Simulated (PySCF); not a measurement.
**Excited-state calculation, with input and output: CH4AlO2**

The run: excited-state calculation of CH4AlO2, multiplicity 2. Method and program: TDDFT (SVWN5)/cc-pVDZ, UKS (PySCF 2.14.0).

The geometry comes from this level: PBE0-D4/def2-TZVP.

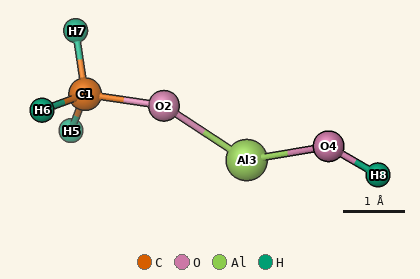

The structure (ball-and-stick view, seen at a tilt; atoms are numbered from 1 in the order of the input). Sticks mark near contacts.

### The input (calc.py)
```python
# C[O][Al][OH]
from pyscf import gto, dft, tdscf

mol = gto.M(
    atom='''
C      0.553123     2.581177    -1.265928
O     -0.067652     0.533848     0.272687
Al    -0.118297    -2.644861     0.175745
O     -1.137426    -4.142091     2.830621
H      1.249487     1.999897    -3.129197
H     -1.106246     3.783988    -1.551087
H      2.022007     3.725595    -0.363772
H     -1.221330    -5.945078     2.925674
''',
    verbose=3,
    unit='bohr',
    max_memory=1860,
    spin=1,
    basis='cc-pvdz',
)

myscf = dft.UKS(mol)
myscf.xc = 'svwn'
myscf.conv_tol = 1e-12
myscf.grids.level = 4
myscf.kernel()

e_tot = myscf.e_tot
print('E = %.10f Eh' % e_tot)

td = tdscf.TDDFT(myscf)
td.nstates = 3
td.kernel()
td.analyze()
roots = td.e * 27.211386
osc = td.oscillator_strength()
print('state   eV      nm      f')
for i, (w, f) in enumerate(zip(roots, osc), 1):
    print('%3d %9.4f %8.1f %9.5f' % (i, w, 1239.842 / w, f))
```

Hardware: 1 thread of Arm Neoverse V1, 24 GiB of memory available, shared host.

Command:
```bash
OMP_NUM_THREADS=1 python calc.py
```

### The program's output
```
WARN: HOMO -0.182574081778826 >= LUMO -0.182574081778826

converged SCF energy = -430.925058387008  <S^2> = 0.751379  2S+1 = 2.0013785
E = -430.9250583870 Eh
Excitation energies (eV)
[2.98102591 3.40625862 3.60672432]

** Excitation energies and oscillator strengths **
state   eV      nm      f
  1    2.9810    415.9   0.00004
  2    3.4063    364.0   0.01815
  3    3.6067    343.8   0.05504
```

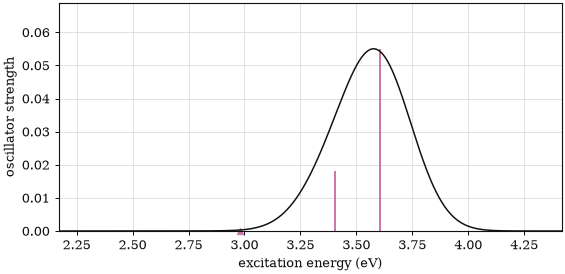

Computed excitations as sticks (degenerate states added up, dark ones marked on the axis), with a Gaussian envelope of 0.35 eV full width at half maximum, scaled to the tallest. Of the 3 states the lowest lies at 2.98 eV (f = 0.000); the strongest line is at 3.61 eV, or 344 nm (f = 0.055).

### Summary

```csv
quantity,value
outcome,converged
total energy,−430.925058 hartree
basis functions,80
⟨S²⟩,0.751
dipole moment,1.55 D
lowest excitation,2.98 eV
wall time,2.6 min
peak memory,0.29 GiB
```
